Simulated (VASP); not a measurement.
# Driving VASP from ASE on MoS2, part 2 of 4

Do ASE scripts that read MoS2 from different structure formats give one answer, and do several routes find one equilibrium volume? All runs use LDA. Left out of this account: 1 further run (fields: a reference on another mesh). The start is a cell from a database of measured crystal structures.

VASP 6.6.1; LDA; plane waves and PAW (Mo_sv, S).

Still holding for the runs below: This run has no spin polarisation, although Mo can carry a moment.

So far. Step 2 (Self-consistent run (LDA, through ASE)): The pressure is -2.51 GPa and the largest force 0.099 eV/Å, so the cell is not at a minimum at these settings.

## Step 3: Total energy, forces and stress (LDA, through ASE)

System of this step: MoS2. The structure is trigonal, space group R3m (No. 160). The conventional cell has a = 3.160 Å, b = 3.160 Å, c = 18.450 Å, α = 90.00°, β = 90.00°, γ = 120.00°. Nearest to Mo lie 6 S at 2.39 Å. Nearest to S lie 3 Mo at 2.39 Å. Nearest to S lie 3 Mo at 2.39 Å. Farther neighbours and most contacts between anions are not listed.

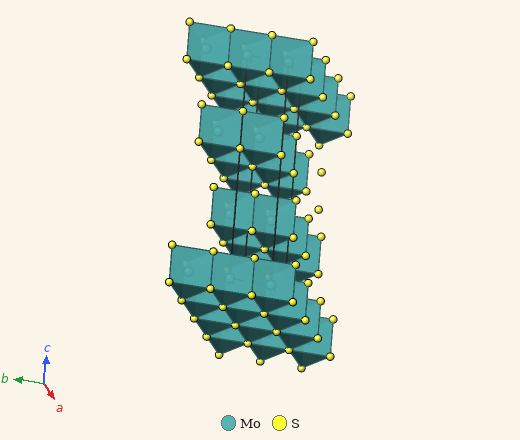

The cell of this step (molybdenum teal, sulfur yellow). Bonds to atoms that aren't drawn are left out. 3×2×1 cells are drawn. Some periodic images of atoms are drawn too.

The single point through ASE, with the structure read from a CIF with its space group. The file expands to the conventional cell of 9 atoms, on a 8×8×2 mesh.

Input file run.py:

```python
import numpy as np
from ase.calculators.vasp import Vasp
from ase.io import read
from ase.dft.bandgap import bandgap

atoms = read('MoS2.cif')

calc = Vasp(
    xc='lda',
    pp='LDA',
    prec='Accurate',
    encut=400,
    ediff=1e-06,
    nelm=100,
    ismear=-1,
    sigma=0.05,
    lreal=False,
    algo='Normal',
    nbands=48,
    lasph=True,
    lorbit=11,
    lwave=False,
    lcharg=False,
    kpar=4,
    isif=2,
    pp_version='64',
    setups={'Mo': '_sv', 'S': ''},
    kpts=(8, 8, 2),
    gamma=True,
    txt='vasp.out',
)
atoms.calc = calc

print("energy (eV):", round(atoms.get_potential_energy(), 6))
print("Fermi level (eV):", round(calc.get_fermi_level(), 4))
print("forces (eV/A):")
print(np.round(atoms.get_forces(), 4))
print("stress (GPa, Voigt, tension positive):", np.round(atoms.get_stress() * 160.21766, 3))
gap, p1, p2 = bandgap(calc, direct=False)
print("gap on the mesh (eV):", round(gap, 4))
```

Input file MoS2.cif:

```cif
data_MoS2
_cell_length_a 3.16000000
_cell_length_b 3.16000000
_cell_length_c 18.45000000
_cell_angle_alpha 90.00000000
_cell_angle_beta 90.00000000
_cell_angle_gamma 120.00000000
_space_group_name_H-M_alt 'R3m'
_space_group_name_Hall 'R 3 -2"'
_space_group_IT_number 160
loop_
_space_group_symop_operation_xyz
'x,y,z'
'-y,x-y,z'
'-x+y,-x,z'
'-y,-x,z'
'-x+y,y,z'
'x,x-y,z'
'x+2/3,y+1/3,z+1/3'
'-y+2/3,x-y+1/3,z+1/3'
'-x+y+2/3,-x+1/3,z+1/3'
'-y+2/3,-x+1/3,z+1/3'
'-x+y+2/3,y+1/3,z+1/3'
'x+2/3,x-y+1/3,z+1/3'
'x+1/3,y+2/3,z+2/3'
'-y+1/3,x-y+2/3,z+2/3'
'-x+y+1/3,-x+2/3,z+2/3'
'-y+1/3,-x+2/3,z+2/3'
'-x+y+1/3,y+2/3,z+2/3'
'x+1/3,x-y+2/3,z+2/3'
loop_
_atom_site_label
_atom_site_type_symbol
_atom_site_symmetry_multiplicity
_atom_site_Wyckoff_symbol
_atom_site_fract_x
_atom_site_fract_y
_atom_site_fract_z
_atom_site_occupancy
Mo1 Mo 3 a 0.0000000000 0.0000000000 0.0000000000 1
S1 S 3 a 0.6666666667 0.3333333333 0.0833333333 1
S2 S 3 a 0.3333333333 0.6666666667 0.2496666667 1
```

The projector-augmented-wave data sets are Mo_sv and S (LDA family, release 64).

On the command line:

```
export ASE_VASP_COMMAND="mpirun -np 4 vasp_std"
python run.py
```

The program printed:

```text
energy (eV): -73.379252
Fermi level (eV): 7.9382
forces (eV/A):
[[-0.      0.     -0.0836]
 [ 0.      0.     -0.0836]
 [-0.      0.     -0.0836]
 [ 0.     -0.      0.0983]
 [ 0.     -0.      0.0983]
 [ 0.     -0.      0.0983]
 [-0.      0.     -0.0147]
 [-0.      0.     -0.0147]
 [-0.     -0.     -0.0147]]
stress (GPa, Voigt, tension positive): [ 3.332  3.332  0.889 -0.     0.     0.   ]
gap on the mesh (eV): 0.9493
```

It took 36 s on 4 MPI ranks of AMD EPYC 7R43, shared host; peak memory 0.84 GiB.

The INCAR that ASE wrote:

```
ENCUT = 400.000000
SIGMA = 0.050000
EDIFF = 1.00e-06
ALGO = Normal
PREC = Accurate
ISIF = 2
ISMEAR = -1
KPAR = 4
LORBIT = 11
NBANDS = 48
NELM = 100
LASPH = .TRUE.
LCHARG = .FALSE.
LWAVE = .FALSE.
LREAL = .FALSE.
```

The KPOINTS that ASE wrote:

```
KPOINTS created by Atomic Simulation Environment
0
Gamma
8 8 2
0 0 0
```

vasp.out:

```text
[banner, memory and clock lines left out]
running    4 mpi-ranks, on    1 nodes
 distrk:  each k-point on    1 cores,    4 groups
 distr:  one band on    1 cores,    1 groups

 POSCAR found type information on POSCAR MoS
 POSCAR found :  2 types and       9 ions
 LDA part: xc-table for (Slater(with rela. corr.)+CA(PZ))
 , standard interpolation
 POSCAR, INCAR and KPOINTS ok, starting setup
 FFT: planning ... GRIDC
 FFT: planning ... GRID_SOFT
 FFT: planning ... GRID
 WAVECAR not read
 entering main loop
       N       E                     dE             d eps       ncg     rms          rms(c)
DAV:   1     0.625962646212E+03    0.62596E+03   -0.36583E+04  2120   0.127E+03
DAV:   2    -0.376685927604E+02   -0.66363E+03   -0.64139E+03  2280   0.377E+02
DAV:   3    -0.768275312339E+02   -0.39159E+02   -0.38619E+02  2368   0.806E+01
DAV:   4    -0.777741767266E+02   -0.94665E+00   -0.94216E+00  2400   0.125E+01
DAV:   5    -0.777956823686E+02   -0.21506E-01   -0.21491E-01  2416   0.185E+00    0.444E+01
DAV:   6    -0.744503397541E+02    0.33453E+01   -0.26882E+01  2264   0.253E+01    0.153E+01
DAV:   7    -0.738812421215E+02    0.56910E+00   -0.10861E+01  2232   0.162E+01    0.108E+01
DAV:   8    -0.733787050855E+02    0.50254E+00   -0.19391E+00  2280   0.709E+00    0.284E+00
DAV:   9    -0.733903198704E+02   -0.11615E-01   -0.16324E-01  2408   0.152E+00    0.128E+00
DAV:  10    -0.733794969856E+02    0.10823E-01   -0.57163E-02  2328   0.125E+00    0.368E-01
DAV:  11    -0.733793275456E+02    0.16944E-03   -0.28628E-03  2336   0.260E-01    0.126E-01
DAV:  12    -0.733792930510E+02    0.34495E-04   -0.25382E-04  2288   0.651E-02    0.839E-02
DAV:  13    -0.733792553374E+02    0.37714E-04   -0.26801E-04  2368   0.755E-02    0.217E-02
DAV:  14    -0.733792545409E+02    0.79646E-06   -0.17835E-05  2392   0.226E-02    0.122E-02
DAV:  15    -0.733792545272E+02    0.13681E-07   -0.80621E-07  1472   0.449E-03
   1 F= -.73379255E+02 E0= -.73379252E+02  d E =-.546200E-05
```

Parts of OUTCAR (step 3):

```text
  LATTYP: Found a hexagonal cell.
 ALAT       =     3.1600000000
 C/A-ratio  =     5.8386075949

The static configuration has the point symmetry C_3v.

 Found     20 irreducible k-points:

   k-points           NKPTS =     20   k-points in BZ     NKDIM =     20   number of bands    NBANDS=     48

   dimension x,y,z NGX =    24 NGY =   24 NGZ =  120
   dimension x,y,z NGXF=    48 NGYF=   48 NGZF=  240

   ENCUT  =  400.0 eV  29.40 Ry    5.42 a.u.   5.15  5.15 30.09*2*pi/ulx,y,z

   NELECT =      78.0000    total number of electrons

 E-fermi :   7.9382

 k-point     1 :       0.0000    0.0000    0.0000
  band No.  band energies     occupation
    ...
     35       5.1930      2.00000
     36       6.2586      2.00000
     37       6.3123      2.00000
     38       7.4007      1.99996
     39       7.4007      1.99996
     40       9.5301      0.00000
     41       9.5301      0.00000
     42       9.5967      0.00000
     43       9.5967      0.00000
     44       9.5967      0.00000
    ...

 k-point     2 :       0.1250    0.0000    0.0000
  band No.  band energies     occupation
    ...
     35       5.4760      2.00000
     36       6.2752      2.00000
     37       6.4632      2.00000
     38       7.0084      2.00000
     39       7.0239      2.00000
     40       9.2565      0.00000
     41       9.3405      0.00000
     42       9.3499      0.00000
     43       9.4772      0.00000
     44       9.5451      0.00000
    ...

  Total       -3.3183461     -3.3183461     -0.8856981     -0.0000000      0.0000000     -0.0000000
  in kB      -33.3220032    -33.3220032     -8.8939595     -0.0000000      0.0000000     -0.0000000
  external PRESSURE =     -25.1793219 kB  Pullay stress =       0.0000000 kB

  energy-cutoff  :      400.00
  volume of cell :      159.55
      direct lattice vectors                 reciprocal lattice vectors
     3.160000000  0.000000000  0.000000000     0.316455696  0.182705781  0.000000000
    -1.580000000  2.736640276  0.000000000     0.000000000  0.365411563  0.000000000
     0.000000000  0.000000000 18.450000000     0.000000000  0.000000000  0.054200542

 POSITION                                       TOTAL-FORCE (eV/Angst)
 -----------------------------------------------------------------------------------
      0.00000      0.00000      0.00000        -0.000000      0.000000     -0.083583
      1.58000      0.91221      6.15000         0.000000      0.000000     -0.083583
      0.00000      1.82443     12.30000        -0.000000      0.000000     -0.083583
      1.58000      0.91221      1.53750         0.000000     -0.000000      0.098284
      0.00000      1.82443      7.68750         0.000000     -0.000000      0.098284
     -1.58000      2.73664     13.83750         0.000000     -0.000000      0.098284
     -0.00000      1.82443      4.60635        -0.000000      0.000000     -0.014701
      3.16000      0.00000     10.75635        -0.000000      0.000000     -0.014701
      1.58000      0.91221     16.90635        -0.000000     -0.000000     -0.014701
 -----------------------------------------------------------------------------------
    total drift:                                0.000000     -0.000000     -0.000106

  FREE ENERGIE OF THE ION-ELECTRON SYSTEM (eV)
  ---------------------------------------------------
  free  energy   TOTEN  =       -73.3792545272 eV

  energy  without entropy=      -73.3792490652  energy(sigma->0) =      -73.37925180

 total charge
# of ion       s       p       d       tot
------------------------------------------
    1        2.301   6.231   4.008  12.540
    2        2.301   6.231   4.008  12.540
    3        2.301   6.231   4.008  12.540
    4        1.362   2.337   0.000   3.699
    5        1.362   2.337   0.000   3.699
    6        1.362   2.337   0.000   3.699
    7        1.363   2.334   0.000   3.697
    8        1.363   2.334   0.000   3.697
    9        1.363   2.334   0.000   3.697
--------------------------------------------------
tot         15.078  32.709  12.024  59.810

[... 1 part as in an earlier step ...]

[... 7 further parts left out ...]
```

This step gave:

```yaml
scf_cycles: 15
electrons: 78
bands: 48
irreducible_k_points: 20
free_energy_toten: -73.3793 eV
fermi_energy: 7.938 eV
pressure: -2.518 GPa
valence_top_at_k: 0, 0, 0.5
conduction_bottom_at_k: 0.25, 0.125, 0
least_direct_gap_at_k: 0.375, 0.25, 0
gap_on_the_k_mesh: 0.9493 eV
least_direct_gap_on_the_k_mesh: 2.009 eV
```

Force by atom:

```
atom  x (eV/Å)  y (eV/Å)  z (eV/Å)    size
 Mo1    0.0000    0.0000   -0.0836  0.0836
 Mo2    0.0000    0.0000   -0.0836  0.0836
 Mo3    0.0000    0.0000   -0.0836  0.0836
  S4    0.0000    0.0000    0.0983  0.0983
  S5    0.0000    0.0000    0.0983  0.0983
  S6    0.0000    0.0000    0.0983  0.0983
  S7    0.0000    0.0000   -0.0147  0.0147
  S8    0.0000    0.0000   -0.0147  0.0147
  S9    0.0000    0.0000   -0.0147  0.0147
```

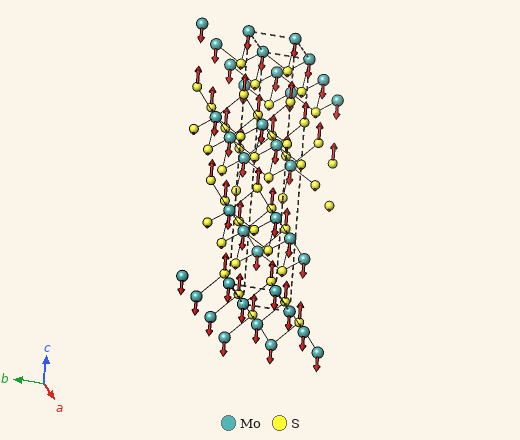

Force as arrows, the longest 0.0983 eV/Å. Bonds to atoms that aren't drawn are left out. 3×2×1 cells are drawn. Some periodic images of atoms are drawn too.

The energy lies +0.02 meV an atom from the first script, since this cell and mesh sample the zone at other points.

(Part 2 of 4 ends here.)

[Lines on the potential files, build, host, timing and source positions are cut from VASP's logs without a mark.]

[Logs are printed without paths, hosts, clocks, repeated set-up lines and the standing remarks that a program may print on its own settings, such as how far it seeks lower states.]

[Hosts, paths, dates, database ids (printed as entryN), source tags and the programs' standing remarks are cut or masked in the printed files.]

[A measured line is paired with the nearest computed mode of its activity, which favours agreement.]

[In band tables of VASP the shares of atoms and orbitals are scaled to a sum of 1 inside the atoms' spheres.]
